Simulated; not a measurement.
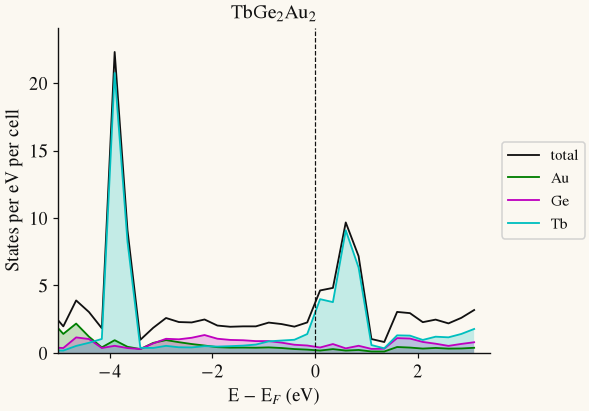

Density of states. Energies are counted from the Fermi level. The partial curves are projected on Löwdin-orthogonalised atomic shells.

System: TbGe2Au2, space group P1, 5 atoms in the cell, a cell with substituted atoms.

```cif
data_structure
_symmetry_space_group_name_H-M 'P 1'
_symmetry_Int_Tables_number 1
_cell_length_a 4.2180
_cell_length_b 4.2454
_cell_length_c 5.6273
_cell_angle_alpha 67.768
_cell_angle_beta 69.927
_cell_angle_gamma 90.667
_cell_volume 86.44
loop_
_atom_site_label
_atom_site_type_symbol
_atom_site_fract_x
_atom_site_fract_y
_atom_site_fract_z
_atom_site_occupancy
Ge1 Ge 0.40011 0.36812 0.23738 1
Ge2 Ge 0.67027 0.66276 0.71258 1
Tb1 Tb 0.98320 0.96018 0.98263 1
Au1 Au 0.72420 0.31288 0.46532 1
Au2 Au 0.29269 0.70601 0.50164 1
```

Method: DFT with PBE, PAW plane waves, Ueff = 4.41 eV on Tb f, no spin polarisation, 5×5×4 k mesh, Fermi-Dirac smearing of 0.1 eV.

**Metal or insulator, and how many states lie at the Fermi level?**

It is a metal. The density of states at the Fermi level isn't well fixed here: it changes fast, and within 0.3 eV it runs from 2.1 to 4.8 per eV and cell.

**What carries the states at the Fermi level?**

By projected weight, the states within 0.3 eV of the Fermi level are Tb (80 %) and Ge (15 %).

**Where is the tallest peak in the window, and which states make it?**

The tallest peak in the window is at −3.9 eV; by projected weight it is Tb almost alone.

The open f shell carries no moment in this run, so this isn't likely the ground state. This magnetic state lies 1230 meV an atom above the lowest one found. The structure was built from a prototype or by substitution, so it need not be a known phase. The atoms aren't at rest in this cell (largest force 8.4 eV/Å), so the relaxed material can differ. The cell is at 41 GPa in this functional. Spin-orbit coupling is left out, which matters for Au and Tb.

Timing: the run behind this (5 atoms in its input) needed 14 min on one thread (processor not recorded). The program was a development build.
